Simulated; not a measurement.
## Electronic structure of CH3FMoO3 (SMILES C[O][Mo](=[O])(=[O])[F]) in real space

The calculation's input:

```
crystal:
  periodic: [false, false, false]
  atoms:
    - {symbol: C, position_ang: [0.197343, -1.219133, 0.964440]}
    - {symbol: O, position_ang: [0.471039, 0.075838, 0.477712]}
    - {symbol: Mo, position_ang: [-0.099461, 1.167511, -0.884530]}
    - {symbol: O, position_ang: [-1.179279, 0.314335, -1.835442]}
    - {symbol: O, position_ang: [1.207518, 1.592027, -1.839788]}
    - {symbol: F, position_ang: [-0.907887, 2.679807, -0.194229]}
    - {symbol: H, position_ang: [1.091405, -1.836130, 0.852773]}
    - {symbol: H, position_ang: [-0.633054, -1.674809, 0.418659]}
    - {symbol: H, position_ang: [-0.059224, -1.145748, 2.023402]}
basis:
  gaussian: {orbitals: def2-TZVPP}
hamiltonian: {xc: pbe0, dispersion: d4}
output: {orbitals: {seedname: orbitals}}
```

Command:

```sh
dft run in.yaml --threads 4 --pin off --events-out ev --progress --plain --max-ram 10444MiB
```

Geometry: PBE0-D4/def2-TZVP; core potentials replace the inner electrons of Mo.

Theory: RKS PBE0-D4/def2-TZVPP.

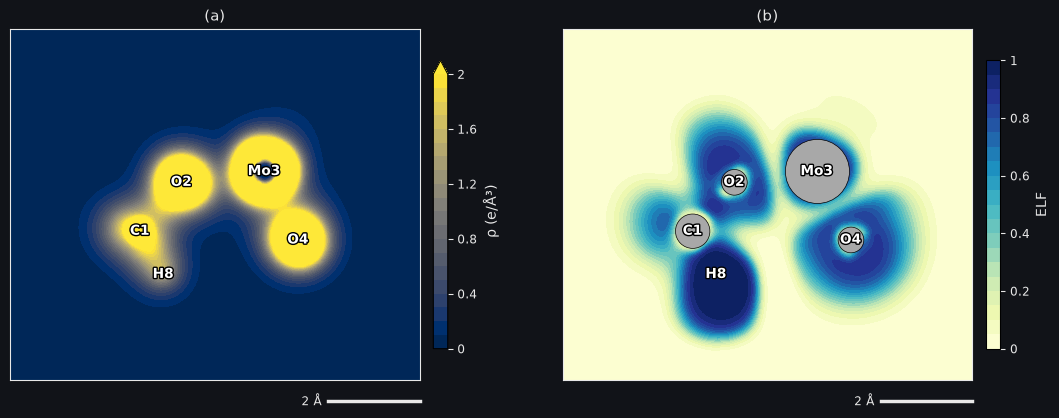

Figure 1. (a) electron density; (b) ELF on the plane of atoms O2, Mo3 and O4. Grey discs cover the atomic cores in the ELF map.

**Read the bonding off the picture.**

Atoms in the plane: C, O, Mo and H.
C–O (1.41 Å): ρ at the midpoint is about 2 e/Å³, with its minimum of 1.7 e/Å³ about 0.5 Å from C; the ELF peaks at about 0.85 between the atoms, as expected for a polar covalent bond.
Mo–O (1.67 Å): the density is about 2 e/Å³ at the midpoint; the ELF peaks at about 0.75 in the valence shell of O, 0.5 Å from its nucleus, and drops to about 0.40 between the two atoms.
C–H (1.09 Å): the density is about 2.1 e/Å³ at the midpoint; the ELF climbs to about 1 towards the hydrogen, as it does in any bond to H (an ordinary covalent bond to hydrogen).
Mo–O (1.84 Å): ρ is about 1.2 e/Å³ halfway; the ELF peaks at about 0.80 in the valence shell of O, 0.5 Å from its nucleus, and drops to about 0.25 between the two atoms.

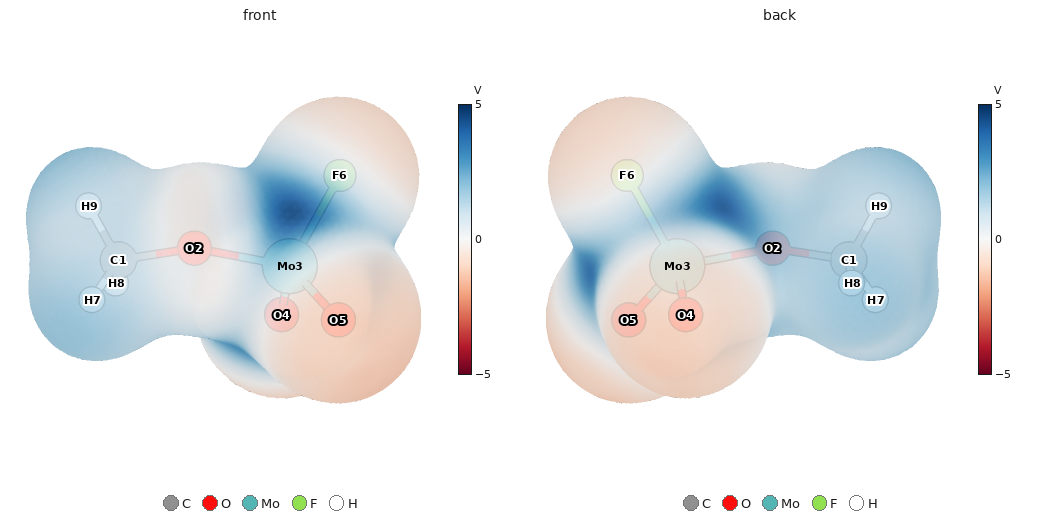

Figure 2. The electrostatic potential painted on the density surface at 0.004 e/bohr³, seen from the front and from behind; red is negative and blue positive.

**Which sites attract a positive test charge, and which a negative one?**

A positive charge is drawn to the negative regions and a negative charge to the positive ones. The most negative region (about −1.2 V) lies over O5, the most positive (about +4.2 V) over Mo3. O5 is a likely acceptor of a hydrogen bond.

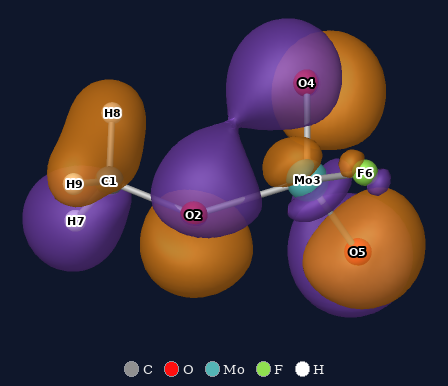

Figure 3. The HOMO−1 at ±0.08 Å⁻³ᐟ² (orange and purple are the two phases), seen from one side.

**Describe this orbital and give its energy.**

Its weight (Hirshfeld) is mainly on O5 (about 30 %), O4 (about 25 %), O2 (about 20 %), Mo3 (about 10 %) and C1 (about 5 %); largely a combination of lone pairs on O5, O4 and O2. Its energy is −9.42 eV.

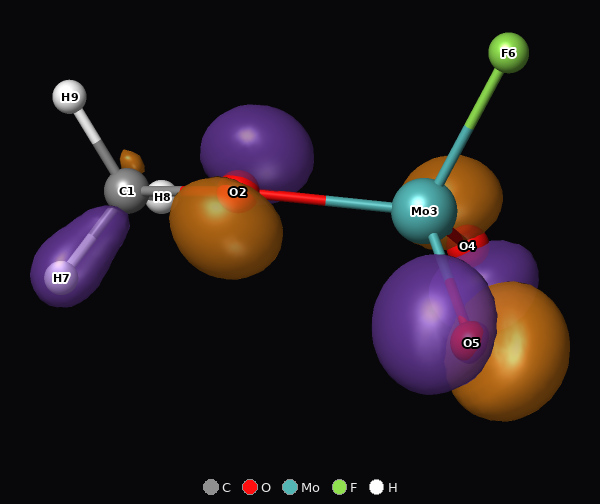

Figure 4. The HOMO at ±0.2 Å⁻³ᐟ² (orange and purple are the two phases), seen at a tilt.

**Where does this orbital lie, and at what energy?**

Its weight (Hirshfeld) is mainly on O5 (about 45 %), O2 (about 20 %) and O4 (about 20 %); largely a combination of lone pairs on O5, O2 and O4. Its energy is −9.31 eV.

The PBE0-D4/def2-TZVPP single point behind this (9 atoms in its input) took 3.7 s (wall time) on 4 threads of Arm Neoverse V1. The host was shared, and the program was a development build.
